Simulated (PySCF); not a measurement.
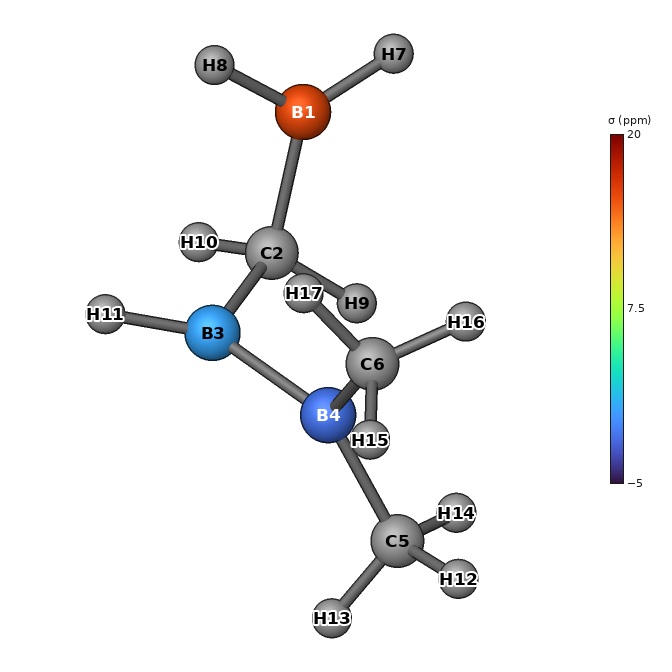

Atoms are coloured by their isotropic NMR shieldings (B only, the others grey). Geometry: a frame of a GFN2-xTB molecular-dynamics simulation, not a minimum. Properties computed with GIAO PBE0/pcSseg-1 NMR shielding, non-relativistic, gas phase (PySCF 2.14.0).

Give the isotropic NMR shieldings of the B atoms atom by atom.

| atom | σ (ppm) |
| --- | --- |
| B1 | 15.6 |
| B3 | 0.4 |
| B4 | −1.4 |

Time and hardware: the PBE0/pcSseg-1 NMR shielding run behind this (17 atoms in its input) took 52 s (wall time) on one thread (processor not recorded).
